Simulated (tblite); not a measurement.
# Run report: C6H14BNO2, geometry relaxation (part 1 of 4)

System: C6H14BNO2.
Method: GFN2-xTB geometry optimisation, gas phase (tblite 0.8.0).

It belongs to a series of runs on one base structure; here: constitutional isomer.

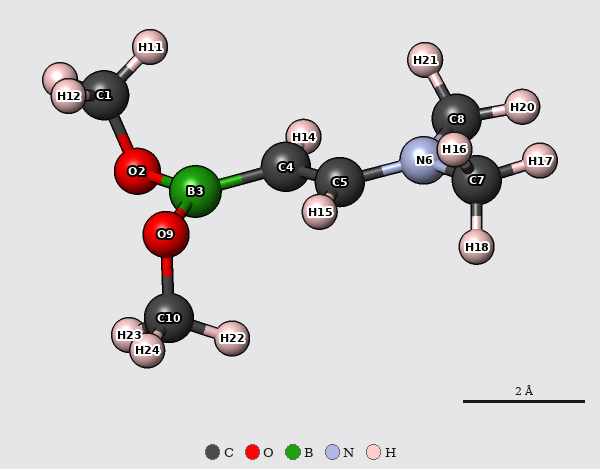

Figure 1. The input geometry (ball-and-stick view, seen at a tilt; atoms are numbered from 1 in the order of the input). Bond lengths as drawn: B–C 1.56 Å, B–O 1.48 to 1.49 Å, C–C 1.35 Å, C–H 1.07 to 1.13 Å, C–N 1.44 to 1.47 Å and C–O 1.41 Å.

**Key numbers**

| quantity | value |
| --- | --- |
| outcome | converged |
| total energy | −879.5796 eV |
| hardware | 1 CPU thread, shared host |
| wall time | 3.4 s |
| peak memory | 0.18 GiB |

**Input file**
```
{"job": {"kind": "relax", "xc": "GFN2-xTB", "basis": "xTB"}, "charge": 0, "multiplicity": 1}
C     -2.591200     2.516100    -0.153900
O     -2.447100     1.393900    -0.988000
B     -1.611700     0.392400    -0.260800
C     -0.060600     0.415400    -0.451400
C      0.733700    -0.452000     0.217600
N      2.165100    -0.459100     0.060900
C      2.926700    -1.446300     0.828400
C      2.874700     0.488300    -0.815300
O     -2.268400    -0.597000     0.614600
C     -2.641200    -1.712800    -0.156800
H     -1.624800     3.004800     0.066000
H     -3.140700     2.263800     0.792500
H     -3.225800     3.264200    -0.683300
H      0.351300     1.147200    -1.119800
H      0.282900    -1.165500     0.884200
H      2.742500    -1.296500     1.929700
H      4.019000    -1.368000     0.650600
H      2.596400    -2.477300     0.548700
H      2.520000     0.350200    -1.859100
H      3.972300     0.327500    -0.795900
H      2.664500     1.531800    -0.487400
H     -1.747600    -2.206500    -0.609700
H     -3.371100    -1.433500    -0.936800
H     -3.130600    -2.461200     0.503000
```

The first line tells a small driver script what to run in tblite; the rest is the geometry in Å.

Command:
```bash
OMP_NUM_THREADS=1 python <driver script> task.json out
```

**What the program printed**
```
step      E/eV     max force
  0    -877.96250    3.288
  1    -878.26781    1.393
  2    -878.40594    0.934
  3    -878.47413    0.587
  4    -878.50474    0.346
  5    -878.53242    0.382
  6    -878.55566    0.368
  7    -878.57177    0.288
  8    -878.57945    0.182
  9    -878.58420    0.162
 10    -878.58936    0.212
 11    -878.59693    0.308
 12    -878.60679    0.298
 13    -878.61649    0.282
 14    -878.62518    0.206
 15    -878.63473    0.266
 16    -878.64420    0.284
 17    -878.65185    0.191
 18    -878.65897    0.212
 19    -878.66853    0.284
 20    -878.68424    0.363
 21    -878.70547    0.483
 22    -878.72710    0.459
 23    -878.75501    0.465
 24    -878.78113    0.611
 25    -878.82261    0.612
 26    -878.88018    0.591
 27    -878.93689    0.509
 28    -878.98042    0.574
 29    -879.01879    0.630
 30    -879.06408    0.548
 31    -879.09924    0.400
 32    -879.13383    0.335
 33    -879.15630    0.334
 34    -879.18030    0.404
 35    -879.19545    0.442
 36    -879.20748    0.262
 37    -879.21719    0.217
 38    -879.22552    0.205
 39    -879.23459    0.235
 40    -879.24828    0.242
 41    -879.26320    0.257
 42    -879.27944    0.260
 43    -879.29620    0.252
 44    -879.31235    0.236
 45    -879.32579    0.246
 46    -879.33649    0.238
 47    -879.34463    0.210
 48    -879.35113    0.148
 49    -879.35690    0.172
 50    -879.36225    0.159
 51    -879.36708    0.147
 52    -879.37149    0.141
 53    -879.37548    0.140
 54    -879.37927    0.165
 55    -879.38302    0.133
 56    -879.38691    0.142
 57    -879.39102    0.141
 58    -879.39478    0.135
 59    -879.39802    0.134
 60    -879.40116    0.137
 61    -879.40461    0.129
 62    -879.40813    0.104
 63    -879.41088    0.096
 64    -879.41289    0.087
 65    -879.41473    0.085
 66    -879.41654    0.078
 67    -879.41817    0.074
 68    -879.41968    0.089
 69    -879.42150    0.095
 70    -879.42414    0.109
 71    -879.42739    0.113
 72    -879.43005    0.084
 73    -879.43147    0.077
 74    -879.43242    0.074
 75    -879.43360    0.074
 76    -879.43520    0.097
 77    -879.43700    0.094
 78    -879.43873    0.090
 79    -879.44074    0.105
 80    -879.44352    0.121
 81    -879.44687    0.108
 82    -879.45009    0.120
 83    -879.45261    0.107
 84    -879.45448    0.075
 85    -879.45587    0.080
 86    -879.45674    0.058
 87    -879.45736    0.061
 88    -879.45776    0.048
 89    -879.45824    0.037
 90    -879.45863    0.040
 91    -879.45915    0.042
 92    -879.45961    0.050
 93    -879.46018    0.050
 94    -879.46095    0.057
 95    -879.46200    0.075
 96    -879.46310    0.056
 97    -879.46394    0.045
 98    -879.46448    0.039
 99    -879.46488    0.038
100    -879.46520    0.033
101    -879.46544    0.023
102    -879.46562    0.025
103    -879.46582    0.029
104    -879.46617    0.037
105    -879.46679    0.052
106    -879.46772    0.060
107    -879.46876    0.068
108    -879.46977    0.073
109    -879.47083    0.072
110    -879.47226    0.073
111    -879.47370    0.114
112    -879.47513    0.060
113    -879.47597    0.065
114    -879.47674    0.050
115    -879.47753    0.057
116    -879.47898    0.096
117    -879.48019    0.093
118    -879.48184    0.121
119    -879.48338    0.175
120    -879.48745    0.153
121    -879.49511    0.192
122    -879.49779    0.259
123    -879.49329    0.566
124    -879.50478    0.119
125    -879.50819    0.088
126    -879.50525    0.537
127    -879.51450    0.076
128    -879.51716    0.089
129    -879.51430    0.505
130    -879.52336    0.102
131    -879.52543    0.084
132    -879.52883    0.246
133    -879.53155    0.087
134    -879.53294    0.071
135    -879.53479    0.058
136    -879.53545    0.055
137    -879.53647    0.060
138    -879.53706    0.051
139    -879.53772    0.057
140    -879.53837    0.067
141    -879.53917    0.063
142    -879.54026    0.071
143    -879.54162    0.083
144    -879.54315    0.083
145    -879.54451    0.111
146    -879.54606    0.080
147    -879.54737    0.072
148    -879.54852    0.061
149    -879.54949    0.064
150    -879.55044    0.062
151    -879.55128    0.072
152    -879.55209    0.084
153    -879.55272    0.089
154    -879.55364    0.080
155    -879.55462    0.062
156    -879.55549    0.068
157    -879.55604    0.064
158    -879.55676    0.072
159    -879.55755    0.073
160    -879.55849    0.058
161    -879.55936    0.062
162    -879.56014    0.054
163    -879.56078    0.078
164    -879.56144    0.064
165    -879.56216    0.053
166    -879.56265    0.041
167    -879.56298    0.038
168    -879.56318    0.032
169    -879.56334    0.030
170    -879.56351    0.028
171    -879.56366    0.026
172    -879.56382    0.029
173    -879.56401    0.029
174    -879.56434    0.038
175    -879.56483    0.065
176    -879.56552    0.072
177    -879.56633    0.077
178    -879.56728    0.078
179    -879.56832    0.107
180    -879.56989    0.082
181    -879.57154    0.066
182    -879.57242    0.055
183    -879.57299    0.061
184    -879.57340    0.058
185    -879.57377    0.050
186    -879.57411    0.039
187    -879.57437    0.034
188    -879.57458    0.031
189    -879.57479    0.041
190    -879.57503    0.043
191    -879.57532    0.033
192    -879.57562    0.033
193    -879.57591    0.037
194    -879.57617    0.042
195    -879.57637    0.035
196    -879.57655    0.022
197    -879.57670    0.019
198    -879.57680    0.019
199    -879.57691    0.021
200    -879.57701    0.020
201    -879.57710    0.026
202    -879.57721    0.032
203    -879.57737    0.035
204    -879.57757    0.041
205    -879.57781    0.040
206    -879.57803    0.030
207    -879.57818    0.044
208    -879.57830    0.027
209    -879.57839    0.016
210    -879.57846    0.021
211    -879.57851    0.022
212    -879.57858    0.023
213    -879.57865    0.022
214    -879.57873    0.023
215    -879.57881    0.021
216    -879.57889    0.018
217    -879.57899    0.017
218    -879.57909    0.022
219    -879.57919    0.021
220    -879.57927    0.019
221    -879.57937    0.022
222    -879.57946    0.022
223    -879.57952    0.016
224    -879.57956    0.010
```

**Trajectory as extended XYZ (Å, eV, eV/Å), 34 of the 225 frames kept, from step=0 to step=224**
```
24
Properties=species:S:1:pos:R:3:forces:R:3 step=0 energy=-877.96250
C    -2.5912    2.5161   -0.1539   -0.9620   0.6550   0.0270
O    -2.4471    1.3939   -0.9880    1.1390  -1.1120   1.4750
B    -1.6117    0.3924   -0.2608   -0.5270   0.1650  -0.1200
C    -0.0606    0.4154   -0.4514   -1.2730  -0.2850   0.4830
C     0.7337   -0.4520    0.2176    2.9940   0.8040  -1.0950
N     2.1651   -0.4591    0.0609   -1.5430  -0.3300   0.5150
C     2.9267   -1.4463    0.8284   -0.3580  -0.0110   0.2900
C     2.8747    0.4883   -0.8153   -0.5980  -0.2050   0.2330
O    -2.2684   -0.5970    0.6146    0.8040   0.9600  -1.4530
C    -2.6412   -1.7128   -0.1568   -0.2610  -0.7030   0.1910
H    -1.6248    3.0048    0.0660   -0.2430  -0.2800   0.1060
H    -3.1407    2.2638    0.7925    0.6100   0.1160  -0.5160
H    -3.2258    3.2642   -0.6833    0.3480  -0.4720   0.0930
H     0.3513    1.1472   -1.1198    0.1640   0.0590  -0.0840
H     0.2829   -1.1655    0.8842    0.3990  -0.1040   0.0750
H     2.7425   -1.2965    1.9297    0.1890  -0.2080  -0.8910
H     4.0190   -1.3680    0.6506   -0.7730   0.0780  -0.0070
H     2.5964   -2.4773    0.5487    0.2770   0.6470   0.2590
H     2.5200    0.3502   -1.8591    0.2060   0.1890   0.5100
H     3.9723    0.3275   -0.7959   -0.8050  -0.0750   0.1680
H     2.6645    1.5318   -0.4874    0.1280  -0.5860  -0.2650
H    -1.7476   -2.2065   -0.6097   -0.5120   0.3240   0.0610
H    -3.3711   -1.4335   -0.9368    0.3480  -0.1020   0.0770
H    -3.1306   -2.4612    0.5030    0.2490   0.4770  -0.1310
24
Properties=species:S:1:pos:R:3:forces:R:3 step=7 energy=-878.57177
C    -2.6070    2.5339   -0.1413   -0.0270   0.0430   0.0430
O    -2.3853    1.3583   -0.8689    0.1050  -0.0040   0.0360
B    -1.5663    0.3908   -0.2588   -0.2790   0.0700  -0.0170
C    -0.0535    0.4223   -0.4481   -0.0810  -0.0110   0.0280
C     0.7976   -0.4215    0.1748    0.0580   0.0320  -0.0080
N     2.1415   -0.4575    0.0683    0.0870  -0.0820   0.0250
C     2.8853   -1.4331    0.8261    0.0850  -0.0680   0.0670
C     2.8301    0.4649   -0.7944    0.0550   0.0220  -0.0140
O    -2.2224   -0.5830    0.5090    0.1800  -0.0450  -0.0290
C    -2.6492   -1.7300   -0.1696    0.0130  -0.0830  -0.0090
H    -1.6481    3.0129    0.0956   -0.0640   0.1420   0.0110
H    -3.1158    2.2954    0.8027   -0.0370   0.1560  -0.0500
H    -3.2245    3.2104   -0.7414    0.0800  -0.1340   0.0520
H     0.3420    1.1612   -1.1226    0.1490   0.1390  -0.0850
H     0.4047   -1.1516    0.8611   -0.1600  -0.1300   0.1080
H     2.7360   -1.3060    1.9054   -0.0420   0.0260  -0.0970
H     3.9487   -1.3265    0.6218    0.0000   0.0020   0.0030
H     2.5949   -2.4571    0.5626   -0.0380   0.0910  -0.0100
H     2.5032    0.3518   -1.8311   -0.0240  -0.0160  -0.0110
H     3.8984    0.2787   -0.7450    0.0760   0.0140  -0.0290
H     2.6433    1.4973   -0.4881   -0.0260   0.0230   0.0130
H    -1.7839   -2.2212   -0.6344   -0.1010  -0.1560  -0.0240
H    -3.3645   -1.4675   -0.9591   -0.0270  -0.0940   0.0500
H    -3.1169   -2.4033    0.5536    0.0200   0.0640  -0.0530
24
Properties=species:S:1:pos:R:3:forces:R:3 step=14 energy=-878.62518
C    -2.6067    2.5731   -0.1237   -0.1170   0.1020  -0.0480
O    -2.3641    1.3797   -0.8063   -0.0750  -0.0810   0.1150
B    -1.5385    0.3963   -0.2680   -0.0880  -0.0040   0.0500
C    -0.0278    0.4458   -0.4461    0.0450   0.0640   0.0150
C     0.7981   -0.4195    0.1766    0.1580  -0.0180  -0.0470
N     2.1428   -0.4673    0.0633    0.1130  -0.0050   0.0210
C     2.8888   -1.4311    0.8231   -0.0080  -0.1030   0.0970
C     2.8343    0.4578   -0.7895    0.0050   0.0920  -0.0950
O    -2.1239   -0.6468    0.4474   -0.0170  -0.0730  -0.0510
C    -2.6462   -1.7767   -0.1822   -0.0830  -0.1310  -0.0130
H    -1.6832    3.1161    0.1176    0.0230  -0.0560  -0.0720
H    -3.1489    2.3930    0.8136    0.0170  -0.0290  -0.0130
H    -3.2281    3.1786   -0.7798   -0.0540   0.1970  -0.0250
H     0.3941    1.1858   -1.1028    0.0880   0.1670  -0.0650
H     0.3767   -1.1525    0.8490   -0.0090  -0.0370   0.0190
H     2.7156   -1.2924    1.8933    0.0610  -0.0240   0.0720
H     3.9548   -1.3270    0.6243   -0.0820  -0.0300   0.0250
H     2.5767   -2.4439    0.5576    0.0660  -0.0990   0.0150
H     2.4966    0.3444   -1.8198   -0.0010  -0.0010  -0.1490
H     3.9073    0.2863   -0.7551   -0.0180  -0.0330   0.0400
H     2.6331    1.4854   -0.4828    0.0220   0.1120   0.0380
H    -1.8481   -2.3536   -0.6705   -0.0140  -0.0250   0.0310
H    -3.3913   -1.5226   -0.9431   -0.0310   0.0980  -0.0200
H    -3.1239   -2.3893    0.5820   -0.0020  -0.0840   0.0600
24
Properties=species:S:1:pos:R:3:forces:R:3 step=20 energy=-878.68424
C    -2.6398    2.6432   -0.1260    0.0290  -0.1090   0.0090
O    -2.4201    1.3687   -0.6550   -0.2880  -0.2110  -0.0450
B    -1.5187    0.4043   -0.2572    0.2200  -0.0690  -0.0310
C     0.0196    0.5164   -0.4305   -0.0040   0.0050   0.1100
C     0.8243   -0.3988    0.1559   -0.0800   0.0660   0.0540
N     2.1748   -0.4786    0.0562   -0.1750   0.0700  -0.0770
C     2.8935   -1.4540    0.8401   -0.0480   0.1530  -0.1420
C     2.8470    0.4642   -0.8024    0.0620  -0.0660   0.0630
O    -1.9932   -0.7645    0.3272    0.1070   0.0540  -0.0710
C    -2.6746   -1.8643   -0.2004    0.0840   0.1290   0.0210
H    -1.7265    3.2011    0.0859    0.2680  -0.0620  -0.0520
H    -3.1910    2.5292    0.8094   -0.1110   0.1370   0.1650
H    -3.2445    3.2234   -0.8241   -0.0300  -0.0790  -0.1180
H     0.4745    1.2763   -1.0642   -0.2640  -0.0960   0.2300
H     0.3749   -1.1440    0.8053    0.0660   0.0910  -0.1140
H     2.7197   -1.3041    1.9101   -0.0070  -0.0130  -0.0130
H     3.9561   -1.3553    0.6471    0.1290  -0.0220   0.0080
H     2.5880   -2.4710    0.5764   -0.0180   0.0100   0.0150
H     2.5031    0.3516   -1.8402    0.0830   0.0120   0.1560
H     3.9176    0.2903   -0.7609    0.0910   0.0260  -0.0480
H     2.6400    1.4946   -0.4819    0.0690  -0.1310  -0.0370
H    -1.9605   -2.5351   -0.7009   -0.0550   0.0280  -0.0510
H    -3.4400   -1.5617   -0.9182   -0.0890   0.0030  -0.0220
H    -3.1358   -2.4124    0.6261   -0.0390   0.0730  -0.0120
24
Properties=species:S:1:pos:R:3:forces:R:3 step=27 energy=-878.93689
C    -2.6738    2.6495   -0.1229    0.1050  -0.4690   0.0050
O    -2.6105    1.2509   -0.3810    0.2840   0.1510   0.1700
B    -1.5309    0.3913   -0.2364   -0.1780  -0.2780   0.3880
C     0.0214    0.6209   -0.3162   -0.0620   0.0750  -0.0770
C     0.8520   -0.3334    0.1617   -0.1790   0.0100   0.0280
N     2.2021   -0.4718    0.0277   -0.1620   0.0760   0.0530
C     2.8966   -1.4506    0.8292    0.0040   0.0520  -0.0310
C     2.9170    0.4618   -0.8047   -0.0960  -0.0350   0.0560
O    -1.7580   -0.9315    0.0696   -0.1810   0.1420  -0.3020
C    -2.7168   -1.9080   -0.2398    0.1610   0.0660   0.0380
H    -1.6759    3.1041   -0.0308   -0.2210  -0.1620  -0.0370
H    -3.2319    2.8005    0.8243    0.2880  -0.0730  -0.3820
H    -3.2318    3.1444   -0.9334    0.1880  -0.2200   0.1450
H     0.4127    1.4391   -0.9073    0.0860   0.0560   0.1270
H     0.3942   -1.1342    0.7336    0.1100   0.1070  -0.0230
H     2.7219   -1.3001    1.8983   -0.0610   0.0650   0.0300
H     3.9659   -1.3763    0.6582    0.0930   0.0340  -0.0690
H     2.5896   -2.4723    0.5850   -0.0870   0.0370  -0.0810
H     2.5662    0.3548   -1.8382    0.1040   0.1150   0.0330
H     3.9907    0.2772   -0.7695   -0.1140  -0.0030   0.0210
H     2.7121    1.4845   -0.4684    0.1280   0.0080  -0.0970
H    -2.1532   -2.6986   -0.7626   -0.3340  -0.0210   0.0520
H    -3.5293   -1.5592   -0.8825    0.0670   0.1610   0.0600
H    -3.1422   -2.3234    0.6843    0.0560   0.1090  -0.1060
24
Properties=species:S:1:pos:R:3:forces:R:3 step=34 energy=-879.18030
C    -2.6270    2.5136   -0.1296    0.0830   0.1180   0.0500
O    -2.6456    1.1097   -0.0997   -0.0510   0.1110  -0.0140
B    -1.5293    0.3139   -0.1187   -0.1290  -0.0430  -0.3800
C    -0.0188    0.6911   -0.2117    0.0880  -0.0310   0.0600
C     0.8344   -0.2710    0.1869    0.1540  -0.0400   0.0300
N     2.1792   -0.4045    0.0281    0.1780   0.0220   0.0570
C     2.8700   -1.4079    0.8018    0.0070  -0.0110   0.0250
C     2.9475    0.4835   -0.8002    0.0200   0.0750   0.0010
O    -1.6576   -1.0367   -0.2169    0.1960  -0.1760   0.1000
C    -2.7575   -1.8915   -0.2923   -0.1760   0.0580   0.0470
H    -1.6091    2.9065   -0.1228    0.0760  -0.0220  -0.0960
H    -3.1376    2.9293    0.7459   -0.0760  -0.2270   0.0460
H    -3.1502    2.8808   -1.0227    0.0960  -0.1830   0.0440
H     0.3428    1.5803   -0.7095    0.0530  -0.0180   0.0190
H     0.4048   -1.1100    0.7170    0.0320  -0.0280  -0.0030
H     2.6979   -1.2516    1.8738    0.0350  -0.1050  -0.0600
H     3.9436   -1.3460    0.6154   -0.1140  -0.0200   0.0370
H     2.5381   -2.4187    0.5324   -0.0250   0.0990   0.0580
H     2.6455    0.3940   -1.8479   -0.0970   0.0990   0.0080
H     4.0050    0.2298   -0.7370   -0.0400   0.0190   0.0110
H     2.8270    1.5188   -0.4748   -0.0310   0.1110  -0.0800
H    -2.4233   -2.8082   -0.7994   -0.0970   0.1690   0.0940
H    -3.5758   -1.4397   -0.8499   -0.1550   0.0450  -0.0850
H    -3.1155   -2.1456    0.7099   -0.0290  -0.0230   0.0330
```

Hardware used: one thread of Arm Neoverse N1. The machine was shared with other jobs.
